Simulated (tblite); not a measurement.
## C18H16Ge: geometry relaxation (part 1 of 2)

C18H16Ge, SMILES [CH3][Ge]1([CH3])[CH]=c2c(c3ccccc3c3ccccc23)=[CH]1, computed with GFN2-xTB geometry optimisation, gas phase (tblite 0.8.0).

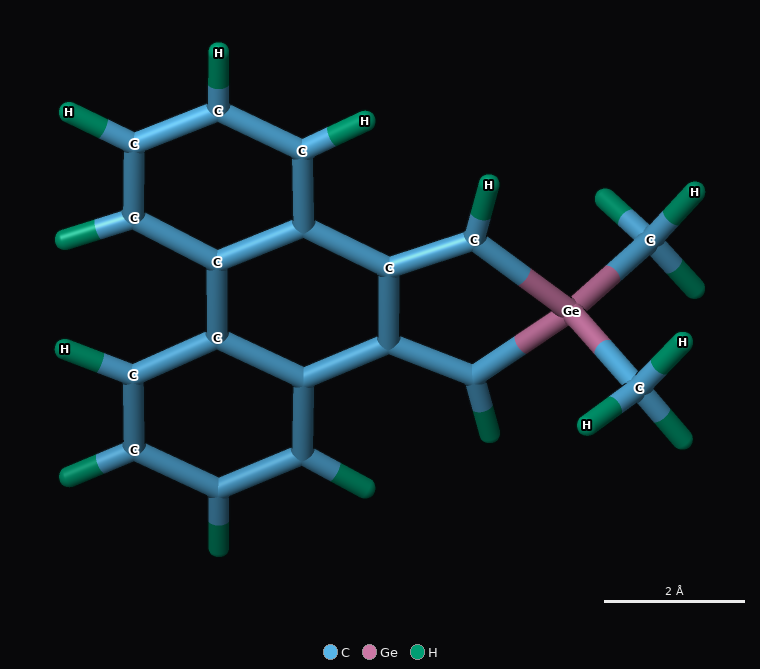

Fig. 1: The structure as given in the input (stick view, seen at a tilt). Sticks mark near contacts.

## The input
```
{"job": {"kind": "relax", "xc": "GFN2-xTB", "basis": "xTB"}, "charge": 0, "multiplicity": 1}
C      4.043400     0.147800    -1.674600
Ge     3.013000    -0.320600    -0.097000
C      4.075200    -1.020800     1.387600
C      1.785300     1.011000     0.424100
C      0.507500     0.607900     0.295100
C      0.339300    -0.700800    -0.209100
C     -0.953500    -1.239900    -0.403200
C     -1.139000    -2.552800    -0.898000
C     -2.414100    -3.080600    -1.086500
C     -3.535000    -2.316400    -0.781700
C     -3.387100    -1.023100    -0.293000
C     -2.103400    -0.450700    -0.085400
C     -1.935800     0.881600     0.425500
C     -3.036800     1.709700     0.745900
C     -2.861300     3.005500     1.239400
C     -1.584700     3.507700     1.425900
C     -0.472900     2.730500     1.111900
C     -0.618900     1.406700     0.608000
C      1.486100    -1.355500    -0.466600
H      4.782100     0.933900    -1.410000
H      3.348900     0.537700    -2.452800
H      4.565500    -0.747600    -2.052900
H      3.402900    -1.252700     2.244000
H      4.594200    -1.942200     1.059800
H      4.811900    -0.253200     1.702200
H      2.123500     1.961100     0.794000
H     -0.320500    -3.202200    -1.156400
H     -2.539800    -4.083400    -1.467400
H     -4.521400    -2.728600    -0.933000
H     -4.303100    -0.503800    -0.080500
H     -4.059400     1.401400     0.639800
H     -3.720900     3.613300     1.481800
H     -1.451700     4.511700     1.799800
H      0.490200     3.185300     1.279600
H      1.583500    -2.358000    -0.856100
```

The first line tells a small driver script what to run in tblite; the rest is the geometry in Å.

Machine: 2 CPU threads, shared host.

Launched with:
```bash
OMP_NUM_THREADS=2 python <driver script> task.json out
```

## Output
```
step      E/eV     max force
  0   -1321.02734    2.318
  1   -1321.33039    0.927
  2   -1321.40937    0.866
  3   -1321.46535    0.382
  4   -1321.49604    0.322
  5   -1321.52653    0.294
  6   -1321.53812    0.259
  7   -1321.54541    0.187
  8   -1321.55146    0.242
  9   -1321.55849    0.261
 10   -1321.56348    0.154
 11   -1321.56572    0.069
 12   -1321.56685    0.064
 13   -1321.56810    0.101
 14   -1321.56974    0.106
 15   -1321.57114    0.074
 16   -1321.57205    0.056
 17   -1321.57279    0.057
 18   -1321.57368    0.085
 19   -1321.57462    0.072
 20   -1321.57532    0.040
 21   -1321.57576    0.031
 22   -1321.57615    0.047
 23   -1321.57656    0.055
 24   -1321.57692    0.040
 25   -1321.57727    0.030
 26   -1321.57771    0.040
 27   -1321.57830    0.054
 28   -1321.57890    0.046
 29   -1321.57933    0.049
 30   -1321.57961    0.045
 31   -1321.57988    0.040
 32   -1321.58019    0.036
 33   -1321.58050    0.034
 34   -1321.58079    0.032
 35   -1321.58109    0.038
 36   -1321.58142    0.036
 37   -1321.58176    0.034
 38   -1321.58207    0.033
 39   -1321.58237    0.042
 40   -1321.58263    0.047
 41   -1321.58282    0.029
 42   -1321.58290    0.011
```

## Trajectory as extended XYZ (Å, eV, eV/Å), 14 of the 24 frames kept, from step=0 to step=42
```
35
Properties=species:S:1:pos:R:3:forces:R:3 step=0 energy=-1321.02734
C     4.0434    0.1478   -1.6746    0.4700   0.4090  -0.7720
Ge    3.0130   -0.3206   -0.0970    0.6650  -0.0910   0.1930
C     4.0752   -1.0208    1.3876    0.4070  -0.2220   0.6850
C     1.7853    1.0110    0.4241    0.3300   1.3010   0.5360
C     0.5075    0.6079    0.2951    0.9670   1.5280   0.5020
C     0.3393   -0.7008   -0.2091    0.6980  -1.6020  -0.5910
C    -0.9535   -1.2399   -0.4032   -1.9760  -0.8990  -0.2780
C    -1.1390   -2.5528   -0.8980   -0.8800   0.2790   0.0830
C    -2.4141   -3.0806   -1.0865    0.2980   0.4560   0.1810
C    -3.5350   -2.3164   -0.7817    0.4110   0.3500   0.0910
C    -3.3871   -1.0231   -0.2930    0.7460  -0.4270  -0.1290
C    -2.1034   -0.4507   -0.0854   -0.4850  -1.3640  -0.5270
C    -1.9358    0.8816    0.4255    0.0070   1.3220   0.4360
C    -3.0368    1.7097    0.7459    0.6840   0.5850   0.2530
C    -2.8613    3.0055    1.2394    0.1060  -0.7280  -0.2460
C    -1.5847    3.5077    1.4259    0.4020  -0.3810  -0.2310
C    -0.4729    2.7305    1.1119   -0.8570  -0.4410  -0.1200
C    -0.6189    1.4067    0.6080   -1.5690   1.5690   0.6720
C     1.4861   -1.3555   -0.4666   -0.0080  -1.5960  -0.6480
H     4.7821    0.9339   -1.4100   -0.4280  -0.5670  -0.3860
H     3.3489    0.5377   -2.4528    0.6790  -0.2890   0.4940
H     4.5655   -0.7476   -2.0529   -0.1750   0.6050   0.0430
H     3.4029   -1.2527    2.2440    0.6240   0.1180  -0.6100
H     4.5942   -1.9422    1.0598   -0.2020   0.5880   0.4050
H     4.8119   -0.2532    1.7022   -0.3790  -0.6780  -0.1040
H     2.1235    1.9611    0.7940   -0.4570   0.2830   0.0970
H    -0.3205   -3.2022   -1.1564    0.2460   0.2260   0.0870
H    -2.5398   -4.0834   -1.4674    0.0690   0.0060   0.0050
H    -4.5214   -2.7286   -0.9330   -0.0190   0.0410   0.0260
H    -4.3031   -0.5038   -0.0805    0.0750   0.3190   0.1120
H    -4.0594    1.4014    0.6398   -0.0340  -0.3460  -0.1410
H    -3.7209    3.6133    1.4818   -0.0100  -0.0590  -0.0320
H    -1.4517    4.5117    1.7998    0.0460   0.0040   0.0280
H     0.4902    3.1853    1.2796    0.0950  -0.2760  -0.1170
H     1.5835   -2.3580   -0.8561   -0.5460  -0.0230   0.0030
35
Properties=species:S:1:pos:R:3:forces:R:3 step=2 energy=-1321.40937
C     4.0551    0.1561   -1.6918    0.0620  -0.0640   0.0510
Ge    3.0279   -0.3230   -0.0923    0.0540  -0.0180   0.0250
C     4.0857   -1.0261    1.4028    0.0690   0.0010  -0.0400
C     1.7967    1.0397    0.4363   -0.0460   0.1120   0.0830
C     0.5210    0.6379    0.3043    0.0450  -0.0710  -0.0650
C     0.3479   -0.7309   -0.2199    0.0420   0.0630   0.0360
C    -0.9897   -1.2574   -0.4082    0.1000  -0.0260   0.0120
C    -1.1550   -2.5540   -0.8992   -0.1720  -0.1220  -0.0560
C    -2.4141   -3.0759   -1.0844   -0.1400  -0.1720  -0.0660
C    -3.5281   -2.3132   -0.7817   -0.1090   0.0000  -0.0150
C    -3.3797   -1.0301   -0.2945   -0.0770  -0.0270   0.0110
C    -2.1134   -0.4685   -0.0923   -0.1300   0.2110   0.0780
C    -1.9385    0.9013    0.4311   -0.2260  -0.1360  -0.0800
C    -3.0306    1.7179    0.7500   -0.0570   0.0580   0.0420
C    -2.8570    2.9983    1.2376   -0.0860  -0.0160   0.0110
C    -1.5820    3.5032    1.4217   -0.0940   0.2620   0.0600
C    -0.4868    2.7309    1.1133   -0.1190   0.1140   0.0670
C    -0.6485    1.4338    0.6202    0.1080   0.0050   0.0170
C     1.4898   -1.3898   -0.4808   -0.0560  -0.0590  -0.0390
H     4.7733    0.9208   -1.4215    0.1170   0.0130  -0.2270
H     3.3665    0.5310   -2.4421    0.1710   0.0030  -0.0670
H     4.5623   -0.7315   -2.0535    0.1130   0.1440  -0.1760
H     3.4190   -1.2504    2.2299    0.1490  -0.0420   0.0140
H     4.5905   -1.9279    1.0718    0.1190   0.0220   0.2260
H     4.8041   -0.2709    1.7012    0.1250  -0.1640   0.1410
H     2.1130    1.9790    0.8005   -0.1260   0.7670   0.2830
H    -0.3173   -3.1913   -1.1522    0.0400   0.2880   0.1110
H    -2.5373   -4.0802   -1.4661    0.0190   0.0150   0.0080
H    -4.5187   -2.7258   -0.9316    0.0770   0.0740   0.0350
H    -4.2953   -0.4967   -0.0781    0.2040   0.1560   0.0510
H    -4.0545    1.3923    0.6360    0.1290  -0.2090  -0.0860
H    -3.7186    3.6093    1.4799    0.0630  -0.0930  -0.0410
H    -1.4505    4.5091    1.7996    0.0090  -0.0570  -0.0060
H     0.4881    3.1736    1.2748   -0.0440  -0.2870  -0.1150
H     1.5680   -2.3710   -0.8607   -0.3320  -0.7490  -0.2800
35
Properties=species:S:1:pos:R:3:forces:R:3 step=4 energy=-1321.49604
C     4.0619    0.1554   -1.6936   -0.0230  -0.0480   0.1370
Ge    3.0342   -0.3244   -0.0896   -0.2340   0.0420  -0.0340
C     4.0925   -1.0272    1.4049   -0.0140   0.0480  -0.1090
C     1.8021    1.0612    0.4473   -0.1820   0.0550   0.0460
C     0.5244    0.6438    0.3039    0.1530  -0.1010  -0.0260
C     0.3500   -0.7364   -0.2212    0.1730   0.0490   0.0090
C    -0.9966   -1.2616   -0.4081    0.1490   0.1610   0.0590
C    -1.1678   -2.5591   -0.9018   -0.0160   0.2180   0.0920
C    -2.4243   -3.0823   -1.0869    0.0540   0.0000  -0.0110
C    -3.5304   -2.3135   -0.7830   -0.1150   0.0530   0.0290
C    -3.3823   -1.0327   -0.2941    0.0930   0.0550   0.0140
C    -2.1202   -0.4647   -0.0911    0.1000  -0.0420  -0.0170
C    -1.9470    0.9018    0.4292    0.0900  -0.0220   0.0010
C    -3.0337    1.7203    0.7523    0.0800  -0.0180  -0.0090
C    -2.8576    2.9994    1.2391   -0.1620  -0.0870  -0.0360
C    -1.5893    3.5124    1.4223    0.0360   0.0410   0.0240
C    -0.4976    2.7377    1.1176   -0.0640  -0.2420  -0.0950
C    -0.6545    1.4383    0.6232    0.1120  -0.1490  -0.0800
C     1.4902   -1.4114   -0.4903   -0.1990  -0.0210  -0.0090
H     4.7787    0.9184   -1.4385    0.2360   0.1560  -0.1030
H     3.3816    0.5295   -2.4435   -0.0160   0.0670  -0.1730
H     4.5693   -0.7196   -2.0652    0.2010  -0.0970  -0.1970
H     3.4321   -1.2525    2.2276   -0.0390  -0.0710   0.1890
H     4.5977   -1.9241    1.0885    0.2210  -0.2190   0.0720
H     4.8107   -0.2850    1.7101    0.2610   0.0640   0.1760
H     2.0997    2.0245    0.8172   -0.2120   0.1040   0.0330
H    -0.3140   -3.1711   -1.1443    0.0380   0.0860   0.0320
H    -2.5361   -4.0808   -1.4662   -0.0760  -0.2000  -0.0770
H    -4.5155   -2.7212   -0.9293   -0.1670  -0.0160  -0.0010
H    -4.2815   -0.4848   -0.0742   -0.0350   0.1400   0.0520
H    -4.0455    1.3771    0.6297   -0.0730  -0.1300  -0.0470
H    -3.7159    3.6032    1.4772   -0.1510   0.0580   0.0240
H    -1.4495    4.5085    1.8005   -0.0210   0.1900   0.0730
H     0.4851    3.1530    1.2666    0.0460  -0.0810  -0.0310
H     1.5423   -2.4127   -0.8762   -0.2450  -0.0410  -0.0090
35
Properties=species:S:1:pos:R:3:forces:R:3 step=5 energy=-1321.52653
C     4.0646    0.1538   -1.6906    0.0870   0.0280  -0.0750
Ge    3.0302   -0.3238   -0.0893   -0.1920   0.0320  -0.0240
C     4.0953   -1.0263    1.4029    0.0890  -0.0350   0.0620
C     1.8011    1.0741    0.4542   -0.0740  -0.0130   0.0020
C     0.5287    0.6436    0.3030    0.0630  -0.0410   0.0150
C     0.3544   -0.7372   -0.2214    0.0600   0.0260  -0.0020
C    -0.9955   -1.2583   -0.4061    0.0820   0.0950   0.0250
C    -1.1733   -2.5555   -0.9006    0.0290   0.1780   0.0810
C    -2.4286   -3.0852   -1.0883    0.0960   0.0670   0.0160
C    -3.5343   -2.3129   -0.7830   -0.0280   0.0530   0.0350
C    -3.3819   -1.0319   -0.2932    0.0890   0.0320  -0.0040
C    -2.1196   -0.4637   -0.0909    0.0750  -0.0540  -0.0180
C    -1.9472    0.9012    0.4282    0.0880  -0.0050   0.0180
C    -3.0341    1.7195    0.7526    0.0810  -0.0370  -0.0240
C    -2.8613    2.9993    1.2395   -0.0770  -0.0730  -0.0390
C    -1.5929    3.5169    1.4229    0.0770  -0.0840  -0.0050
C    -0.5037    2.7350    1.1173   -0.0170  -0.1900  -0.0890
C    -0.6545    1.4347    0.6217    0.0590  -0.0720  -0.0560
C     1.4858   -1.4237   -0.4957   -0.0640   0.0060   0.0040
H     4.7881    0.9218   -1.4495    0.1150   0.0480  -0.0660
H     3.3883    0.5307   -2.4492    0.0260   0.0190  -0.0610
H     4.5785   -0.7168   -2.0764    0.1070  -0.0230  -0.0890
H     3.4371   -1.2555    2.2320    0.0130  -0.0280   0.0800
H     4.6076   -1.9287    1.0985    0.1240  -0.1010   0.0480
H     4.8214   -0.2898    1.7194    0.1320   0.0100   0.0920
H     2.0869    2.0481    0.8256   -0.2180  -0.1550  -0.0610
H    -0.3117   -3.1588   -1.1396   -0.0220   0.0360   0.0130
H    -2.5378   -4.0868   -1.4685   -0.0660  -0.0870  -0.0360
H    -4.5189   -2.7194   -0.9283   -0.2040  -0.0190  -0.0040
H    -4.2756   -0.4753   -0.0709   -0.0480   0.0850   0.0330
H    -4.0429    1.3664    0.6255   -0.0600  -0.0650  -0.0200
H    -3.7191    3.6020    1.4766   -0.1980   0.0760   0.0330
H    -1.4496    4.5141    1.8032   -0.0370   0.1050   0.0350
H     0.4846    3.1407    1.2617   -0.0080  -0.0260  -0.0060
H     1.5230   -2.4327   -0.8834   -0.1810   0.2150   0.0880
35
Properties=species:S:1:pos:R:3:forces:R:3 step=7 energy=-1321.54541
C     4.0707    0.1543   -1.6933    0.0930   0.0380  -0.1180
Ge    3.0223   -0.3225   -0.0901    0.1380  -0.0180  -0.0030
C     4.1017   -1.0279    1.4054    0.0920  -0.0510   0.0940
C     1.7984    1.0794    0.4577    0.0170  -0.1140  -0.0480
C     0.5318    0.6411    0.3030   -0.0430  -0.0010   0.0150
C     0.3581   -0.7356   -0.2211   -0.0520   0.0190   0.0060
C    -0.9911   -1.2522   -0.4039   -0.0200  -0.0190  -0.0140
C    -1.1746   -2.5475   -0.8970   -0.0020  -0.0040   0.0030
C    -2.4286   -3.0842   -1.0885   -0.0080   0.0520   0.0210
C    -3.5382   -2.3118   -0.7821   -0.0160   0.0120   0.0100
C    -3.3797   -1.0295   -0.2927   -0.0170  -0.0140  -0.0130
C    -2.1162   -0.4638   -0.0909   -0.0280   0.0180   0.0100
C    -1.9440    0.8995    0.4280   -0.0280  -0.0150   0.0020
C    -3.0328    1.7166    0.7514   -0.0030   0.0080  -0.0050
C    -2.8662    2.9984    1.2389   -0.0230  -0.0040  -0.0080
C    -1.5934    3.5160    1.4232   -0.0150  -0.0650  -0.0070
C    -0.5069    2.7277    1.1141   -0.0040   0.0130  -0.0090
C    -0.6520    1.4285    0.6182   -0.0150   0.0250   0.0030
C     1.4817   -1.4288   -0.4979    0.0520   0.1030   0.0380
H     4.7983    0.9252   -1.4591    0.0230  -0.0300  -0.0420
H     3.3941    0.5321   -2.4549    0.0640  -0.0060  -0.0050
H     4.5883   -0.7152   -2.0865    0.0310   0.0420  -0.0100
H     3.4417   -1.2584    2.2374    0.0760  -0.0010  -0.0080
H     4.6185   -1.9348    1.1069    0.0320   0.0200   0.0430
H     4.8328   -0.2931    1.7286    0.0130  -0.0540   0.0190
H     2.0694    2.0553    0.8280   -0.1360  -0.1180  -0.0440
H    -0.3120   -3.1496   -1.1361   -0.0330   0.0100   0.0050
H    -2.5413   -4.0917   -1.4705   -0.0050   0.1200   0.0410
H    -4.5286   -2.7182   -0.9274   -0.0300   0.0480   0.0200
H    -4.2728   -0.4666   -0.0678    0.0360   0.0090   0.0030
H    -4.0424    1.3575    0.6223    0.0330  -0.0140  -0.0010
H    -3.7287    3.6033    1.4772   -0.0450  -0.0340  -0.0120
H    -1.4515    4.5196    1.8054   -0.0350  -0.1100  -0.0440
H     0.4829    3.1320    1.2584   -0.0370  -0.0070   0.0000
H     1.5033   -2.4355   -0.8839   -0.1060   0.1430   0.0580
35
Properties=species:S:1:pos:R:3:forces:R:3 step=10 energy=-1321.56348
C     4.0868    0.1580   -1.7071   -0.0100  -0.0270   0.0620
Ge    3.0363   -0.3239   -0.0915    0.1530  -0.0210   0.0050
C     4.1182   -1.0346    1.4162   -0.0070   0.0200  -0.0580
C     1.7967    1.0680    0.4541    0.0260  -0.0170  -0.0070
C     0.5294    0.6373    0.3039   -0.0480   0.0000  -0.0230
C     0.3562   -0.7309   -0.2196   -0.0230  -0.0040   0.0100
C    -0.9906   -1.2478   -0.4030   -0.0480  -0.0210   0.0020
C    -1.1770   -2.5405   -0.8935   -0.0430  -0.0710  -0.0380
C    -2.4312   -3.0757   -1.0854   -0.0810   0.0220   0.0180
C    -3.5451   -2.3086   -0.7799   -0.0040   0.0300   0.0010
C    -3.3799   -1.0272   -0.2931   -0.0400   0.0340   0.0260
C    -2.1165   -0.4631   -0.0902   -0.0390   0.0090   0.0000
C    -1.9443    0.8974    0.4284   -0.0380   0.0210  -0.0100
C    -3.0328    1.7142    0.7494   -0.0630  -0.0160  -0.0010
C    -2.8746    2.9963    1.2372    0.0100  -0.0180   0.0030
C    -1.5985    3.5070    1.4223   -0.0920   0.0060  -0.0220
C    -0.5111    2.7220    1.1099   -0.0250   0.0710   0.0390
C    -0.6526    1.4250    0.6152   -0.0400   0.0150   0.0270
C     1.4826   -1.4175   -0.4939    0.0060   0.0350   0.0140
H     4.8140    0.9269   -1.4738    0.0460   0.0180  -0.0160
H     3.4069    0.5338   -2.4639    0.0250   0.0130  -0.0390
H     4.6039   -0.7104   -2.0989    0.0390  -0.0090  -0.0230
H     3.4551   -1.2621    2.2443    0.0310  -0.0130   0.0230
H     4.6352   -1.9405    1.1204    0.0350  -0.0150   0.0140
H     4.8480   -0.3017    1.7411    0.0360  -0.0040   0.0170
H     2.0358    2.0465    0.8246    0.0500   0.0300   0.0140
H    -0.3158   -3.1414   -1.1328   -0.0030  -0.0480  -0.0170
H    -2.5452   -4.0809   -1.4672    0.0100   0.0430   0.0150
H    -4.5403   -2.7098   -0.9236    0.0710   0.0480   0.0200
H    -4.2664   -0.4572   -0.0645   -0.0140  -0.0010  -0.0030
H    -4.0385    1.3474    0.6191   -0.0120   0.0000  -0.0010
H    -3.7425    3.5987    1.4756    0.0630  -0.0760  -0.0310
H    -1.4580    4.5101    1.8017   -0.0070  -0.0530  -0.0120
H     0.4776    3.1244    1.2559   -0.0030   0.0450   0.0130
H     1.4714   -2.4197   -0.8770    0.0390  -0.0490  -0.0210
```

Run time: the GFN2-xTB geometry optimisation behind this (35 atoms in its input) took 0.78 s (wall time) on 2 threads of Arm Neoverse V1, with a peak memory of 0.18 GiB. The machine was shared, so the time is rough.
